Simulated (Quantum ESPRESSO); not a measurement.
# Fe2O3 (Hematite): parallel and opposed starts

Wanted: the moments of Fe2O3 (Hematite) and the energy of each order that was tried.

Main program and level: Quantum ESPRESSO 7.5; PBEsol with U = 4.5 eV on Fe d (ortho-atomic projectors); plane waves with GBRV 1.5 PBEsol potentials, no spin-orbit coupling.

**1. The starting structure**

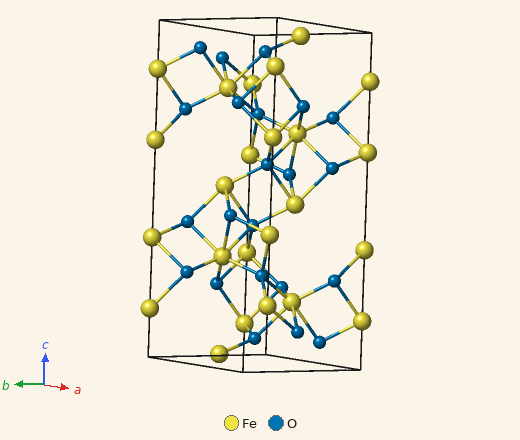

The starting structure, seen from a free direction (iron yellow, oxygen blue). This picture shows the conventional cell, with its axes. Some periodic images of atoms are drawn too.

The cell comes from the Crystallography Open Database.

**2. Start 1: ferro ++++**

The signs are those of the starting moments on the seeded atoms, the atoms that are given a moment.

pw.in

```
&CONTROL
  calculation = 'scf'
  prefix = 'pwscf'
  outdir = './tmp'
  pseudo_dir = './pseudo'
  disk_io = 'nowf'
/
&SYSTEM
  ibrav = 0
  celldm(1) = 8
  nat = 10
  ntyp = 2
  ecutwfc = 40
  ecutrho = 280
  nbnd = 72
  occupations = 'smearing'
  smearing = 'fd'
  degauss = 0.00367493
  nspin = 2
  starting_magnetization(1) = 0.25
  starting_magnetization(2) = 0
/
&ELECTRONS
  conv_thr = 2d-08
  electron_maxstep = 150
  mixing_beta = 0.3
/
ATOMIC_SPECIES
Fe     55.8450 fe_pbesol_v1.5.uspp.F.UPF
O      15.9990 o_pbesol_v1.2.uspp.F.UPF
CELL_PARAMETERS alat
   0.5950275134915    0.3435392950923    1.0843878411890
  -0.5950275134915    0.3435392950923    1.0843878411890
   0.0000000000000   -0.6870785901845    1.0843878411890
ATOMIC_POSITIONS crystal
Fe      0.3553000000    0.3553000000    0.3553000000
Fe      0.1447000000    0.1447000000    0.1447000000
Fe      0.6447000000    0.6447000000    0.6447000000
Fe      0.8553000000    0.8553000000    0.8553000000
O       0.5559000000    0.9441000000    0.2500000000
O       0.2500000000    0.5559000000    0.9441000000
O       0.9441000000    0.2500000000    0.5559000000
O       0.4441000000    0.0559000000    0.7500000000
O       0.7500000000    0.4441000000    0.0559000000
O       0.0559000000    0.7500000000    0.4441000000
K_POINTS automatic
6 6 6 0 0 0
HUBBARD {ortho-atomic}
U Fe-3d 4.5000
```

Command:

```
$ OMP_NUM_THREADS=1 mpirun -n 4 pw.x -nk 4 -in pw.in > pw.out
```

The log of the run:

```text
Program PWSCF v.7.5 starts

     Message from routine setup:
     using ibrav=0 with symmetry is DISCOURAGED, use correct ibrav instead

     K-points division:     npool     =       4
     Subspace diagonalization in iterative solution of the eigenvalue problem:

     G-vector sticks info
     --------------------
     sticks:   dense  smooth     PW     G-vecs:    dense   smooth      PW
     Sum        1937    1099    339                53915    23225    3907

     Using Slab Decomposition

     bravais-lattice index     =            0
     lattice parameter (alat)  =       8.0000  a.u.
     unit-cell volume          =     680.9564 (a.u.)^3
     number of atoms/cell      =           10
     number of atomic types    =            2
     number of electrons       =       100.00
     number of Kohn-Sham states=           72
     kinetic-energy cutoff     =      40.0000  Ry
     charge density cutoff     =     280.0000  Ry
     scf convergence threshold =      2.0E-08
     mixing beta               =       0.3000
     number of iterations used =            8  plain     mixing
     Exchange-correlation= SLA  PW   PSX  PSC
                           (   1   4  10   8   0   0   0)
     Hubbard projectors: ortho-atomic
     Hubbard parameters of DFT+U (Dudarev formulation) in eV:
     U(Fe-3d) =  4.5000

     Internal variables: lda_plus_u =T, lda_plus_u_kind = 0

     Internal variables: orbital_resolved =F, hub_pot_fix =F, apply_U = F

     celldm(1)=   8.000000  celldm(2)=   0.000000  celldm(3)=   0.000000
     celldm(4)=   0.000000  celldm(5)=   0.000000  celldm(6)=   0.000000

     crystal axes: (cart. coord. in units of alat)
               a(1) = (   0.595028   0.343539   1.084388 )
               a(2) = (  -0.595028   0.343539   1.084388 )
               a(3) = (   0.000000  -0.687079   1.084388 )

     reciprocal axes: (cart. coord. in units 2 pi/alat)
               b(1) = (  0.840297  0.485146  0.307393 )
               b(2) = ( -0.840297  0.485146  0.307393 )
               b(3) = (  0.000000 -0.970292  0.307393 )

     PseudoPot. # 1 for Fe read from file:
     fe_pbesol_v1.5.uspp.F.UPF
     Pseudo is Ultrasoft + core correction, Zval = 16.0
     Generated by new atomic code, or converted to UPF format
     Using radial grid of  861 points,  6 beta functions with:
                l(1) =   0
                l(2) =   0
                l(3) =   1
                l(4) =   1
                l(5) =   2
                l(6) =   2
     Q(r) pseudized with  8 coefficients,  rinner =    1.000   1.000   1.000
                                                       1.000   1.000

     PseudoPot. # 2 for O  read from file:
     o_pbesol_v1.2.uspp.F.UPF
     Pseudo is Ultrasoft + core correction, Zval =  6.0
     Generated by new atomic code, or converted to UPF format
     Using radial grid of  737 points,  5 beta functions with:
                l(1) =   0
                l(2) =   0
                l(3) =   1
                l(4) =   1
                l(5) =   2
     Q(r) pseudized with  8 coefficients,  rinner =    0.900   0.900   0.900
                                                       0.900   0.900

     atomic species   valence    mass     pseudopotential
     Fe               16.00    55.84500     Fe( 1.00)
     O                 6.00    15.99900     O ( 1.00)

     Starting magnetic structure
     atomic species   magnetization
     Fe              0.250
     O               0.000

     12 Sym. Ops., with inversion, found ( 6 have fractional translation)

   Cartesian axes

     site n.     atom                  positions (alat units)
         1        Fe     tau(   1) = (   0.0000000   0.0000000   1.1558490  )
         2        Fe     tau(   2) = (   0.0000000   0.0000000   0.4707328  )
         3        Fe     tau(   3) = (  -0.0000000   0.0000000   2.0973145  )
         4        Fe     tau(   4) = (  -0.0000000   0.0000000   2.7824308  )
         5        O      tau(   5) = (  -0.2309897   0.3435393   1.8976787  )
         6        O      tau(   6) = (  -0.1820189  -0.3718126   1.8976787  )
         7        O      tau(   7) = (   0.4130086   0.0282733   1.8976787  )
         8        O      tau(   8) = (   0.2309897  -0.3435393   1.3554848  )
         9        O      tau(   9) = (   0.1820189   0.3718126   1.3554848  )
        10        O      tau(  10) = (  -0.4130086  -0.0282733   1.3554848  )

     number of k points=    32  Fermi-Dirac smearing, width (Ry)=  0.0037
                       cart. coord. in units 2pi/alat
        k(    1) = (   0.0000000   0.0000000   0.0000000), wk =   0.0046296
        k(    2) = (   0.0000000  -0.1617153   0.0512322), wk =   0.0277778
        k(    3) = (   0.0000000  -0.3234306   0.1024644), wk =   0.0277778
        k(    4) = (   0.0000000   0.4851459  -0.1536965), wk =   0.0138889
        k(    5) = (  -0.1400495  -0.0808576   0.1024644), wk =   0.0277778
        [... 27 further k-points ...]

     Dense  grid:    53915 G-vectors     FFT dimensions: (  60,  60,  60)

     Smooth grid:    23225 G-vectors     FFT dimensions: (  48,  48,  48)

     Check: negative core charge=   -0.000040
     Generating pointlists ...
     new r_m :   0.1896 (alat units)  1.5167 (a.u.) for type    1
     new r_m :   0.1896 (alat units)  1.5167 (a.u.) for type    2

     Initial potential from superposition of free atoms

     starting charge      96.0000, renormalised to     100.0000

     STARTING HUBBARD OCCUPATIONS:

     =================== HUBBARD OCCUPATIONS ===================
     ------------------------ ATOM    1 ------------------------
     Tr[ns(  1)] (up, down, total) =   5.00000  0.00000  5.00000
     Atomic magnetic moment for atom   1 =   5.00000
     [... lines left out ...]
     ------------------------ ATOM    2 ------------------------
     Tr[ns(  2)] (up, down, total) =   5.00000  0.00000  5.00000
     Atomic magnetic moment for atom   2 =   5.00000
     [... lines left out ...]
     ------------------------ ATOM    3 ------------------------
     Tr[ns(  3)] (up, down, total) =   5.00000  0.00000  5.00000
     Atomic magnetic moment for atom   3 =   5.00000
     [... lines left out ...]
     ------------------------ ATOM    4 ------------------------
     Tr[ns(  4)] (up, down, total) =   5.00000  0.00000  5.00000
     Atomic magnetic moment for atom   4 =   5.00000
     [... lines left out ...]
     Number of occupied Hubbard levels =   20.0000

     Atomic wfc used for Hubbard projectors are orthogonalized

     Starting wfcs are   76 randomized atomic wfcs

     Self-consistent Calculation

     iteration #  1     ecut=    40.00 Ry     beta= 0.30
     Davidson diagonalization with overlap
     ethr =  1.00E-02,  avg # of iterations =  3.8

     =================== HUBBARD OCCUPATIONS ===================
     ------------------------ ATOM    1 ------------------------
     Tr[ns(  1)] (up, down, total) =   4.91960  0.24197  5.16157
     Atomic magnetic moment for atom   1 =   4.67764
     [... lines left out ...]
     ------------------------ ATOM    2 ------------------------
     Tr[ns(  2)] (up, down, total) =   4.91960  0.24197  5.16157
     Atomic magnetic moment for atom   2 =   4.67764
     [... lines left out ...]
     ------------------------ ATOM    3 ------------------------
     Tr[ns(  3)] (up, down, total) =   4.91960  0.24197  5.16157
     Atomic magnetic moment for atom   3 =   4.67764
     [... lines left out ...]
     ------------------------ ATOM    4 ------------------------
     Tr[ns(  4)] (up, down, total) =   4.91960  0.24197  5.16157
     Atomic magnetic moment for atom   4 =   4.67764
     [... lines left out ...]
     Number of occupied Hubbard levels =   20.6463

     total energy              =   -1192.83945247 Ry
     estimated scf accuracy    <       4.00286905 Ry

     total magnetization       =    20.00 Bohr mag/cell
     absolute magnetization    =    20.00 Bohr mag/cell

     iteration #  2     ecut=    40.00 Ry     beta= 0.30
     Davidson diagonalization with overlap
     ethr =  4.00E-03,  avg # of iterations =  1.6

     total energy              =   -1193.57592646 Ry
     estimated scf accuracy    <       0.23530357 Ry

     total magnetization       =    20.00 Bohr mag/cell
     absolute magnetization    =    20.00 Bohr mag/cell

     iteration #  3     ecut=    40.00 Ry     beta= 0.30
     Davidson diagonalization with overlap
     ethr =  2.35E-04,  avg # of iterations =  3.1

     total energy              =   -1193.62185329 Ry
     estimated scf accuracy    <       0.09002550 Ry

     total magnetization       =    20.00 Bohr mag/cell
     absolute magnetization    =    20.00 Bohr mag/cell

     [... further iterations left out ...]

     iteration #  8     ecut=    40.00 Ry     beta= 0.30
     Davidson diagonalization with overlap
     ethr =  3.21E-08,  avg # of iterations =  2.0

     total energy              =   -1193.64085625 Ry
     estimated scf accuracy    <       0.00005926 Ry

     total magnetization       =    20.00 Bohr mag/cell
     absolute magnetization    =    20.00 Bohr mag/cell

     iteration #  9     ecut=    40.00 Ry     beta= 0.30
     Davidson diagonalization with overlap
     ethr =  3.21E-08,  avg # of iterations =  2.0

     total energy              =   -1193.64086893 Ry
     estimated scf accuracy    <       0.00000207 Ry

     total magnetization       =    20.00 Bohr mag/cell
     absolute magnetization    =    20.00 Bohr mag/cell

     iteration # 10     ecut=    40.00 Ry     beta= 0.30
     Davidson diagonalization with overlap
     ethr =  2.07E-09,  avg # of iterations =  2.0

     total energy              =   -1193.64086962 Ry
     estimated scf accuracy    <       0.00000037 Ry

     total magnetization       =    20.00 Bohr mag/cell
     absolute magnetization    =    20.00 Bohr mag/cell

     iteration # 11     ecut=    40.00 Ry     beta= 0.30
     Davidson diagonalization with overlap
     ethr =  3.73E-10,  avg # of iterations =  1.0

     Magnetic moment per site  (integrated on atomic sphere of radius R)
     atom   1 (R=0.190)  charge= 12.8472  magn=  3.9628
     atom   2 (R=0.190)  charge= 12.8472  magn=  3.9628
     atom   3 (R=0.190)  charge= 12.8472  magn=  3.9628
     atom   4 (R=0.190)  charge= 12.8472  magn=  3.9628
     atom   5 (R=0.190)  charge=  5.3956  magn=  0.3771
     atom   6 (R=0.190)  charge=  5.3956  magn=  0.3771
     atom   7 (R=0.190)  charge=  5.3956  magn=  0.3771
     atom   8 (R=0.190)  charge=  5.3956  magn=  0.3771
     atom   9 (R=0.190)  charge=  5.3956  magn=  0.3771
     atom  10 (R=0.190)  charge=  5.3956  magn=  0.3771

     End of self-consistent calculation

     =================== HUBBARD OCCUPATIONS ===================
     ------------------------ ATOM    1 ------------------------
     Tr[ns(  1)] (up, down, total) =   4.98301  0.68214  5.66515
     Atomic magnetic moment for atom   1 =   4.30086
     [... lines left out ...]
     ------------------------ ATOM    2 ------------------------
     Tr[ns(  2)] (up, down, total) =   4.98301  0.68214  5.66515
     Atomic magnetic moment for atom   2 =   4.30086
     [... lines left out ...]
     ------------------------ ATOM    3 ------------------------
     Tr[ns(  3)] (up, down, total) =   4.98301  0.68214  5.66515
     Atomic magnetic moment for atom   3 =   4.30086
     [... lines left out ...]
     ------------------------ ATOM    4 ------------------------
     Tr[ns(  4)] (up, down, total) =   4.98301  0.68214  5.66515
     Atomic magnetic moment for atom   4 =   4.30086
     [... lines left out ...]
     Number of occupied Hubbard levels =   22.6606

     [... lines left out ...]
     the Fermi energy is    11.5317 ev

!    total energy              =   -1193.64086986 Ry
     estimated scf accuracy    <       0.00000001 Ry
     smearing contrib. (-TS)   =      -0.00000008 Ry
     internal energy E=F+TS    =   -1193.64086978 Ry

     The total energy is F=E-TS. E is the sum of the following terms:
     one-electron contribution =    -641.63293906 Ry
     hartree contribution      =     368.24084795 Ry
     xc contribution           =    -159.16325328 Ry
     ewald contribution        =    -761.46415663 Ry
     Hubbard energy            =       0.37863123 Ry

     total magnetization       =    20.00 Bohr mag/cell
     absolute magnetization    =    20.00 Bohr mag/cell

     convergence has been achieved in  11 iterations

=------------------------------------------------------------------------------=
   JOB DONE.
=------------------------------------------------------------------------------=
```

It took 1.9 min on 4 MPI ranks of Arm Neoverse V1, shared host; peak memory 0.81 GiB.

Spin moment in the atom's sphere by atom:

```tsv
atom	spin moment in the atom's sphere (μB)
Fe1	3.96
Fe2	3.96
Fe3	3.96
Fe4	3.96
O5	0.38
O6	0.38
O7	0.38
O8	0.38
O9	0.38
O10	0.38
```

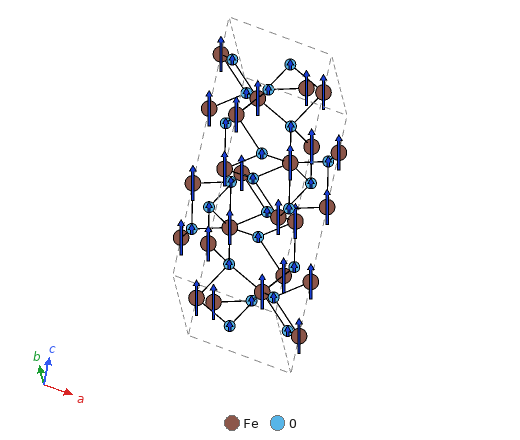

Spin moment in the atom's sphere as arrows, the longest 3.96 μB. Up and down stand for the sign. Arrows give size and sign along the axis of quantisation, drawn up and down the page. Each arrow also spans its atom, so small moments look longer than they are. Some periodic images of atoms are drawn too.

This step gave:

```
smearing term TS       : 1.10e-6 eV
magnetization          : 20 μB
absolute magnetization : 20 μB
final state            : ferromagnetic
```

(Part 1 of 3 ends here.)

[Logs and program files are shortened in this print: banners, set-up blocks, solver, clock and traceback lines can be left out without a mark of their own.]

[Logs are printed without paths, hosts, clocks, repeated set-up lines and the standing remarks that a program may print on its own settings, such as how far it seeks lower states.]

[Hosts, paths, dates, database ids (printed as entryN), source tags and the programs' standing remarks are cut or masked in the printed files.]

[Where a cell is said to come from a database of computed structures, the database is the Materials Project.]
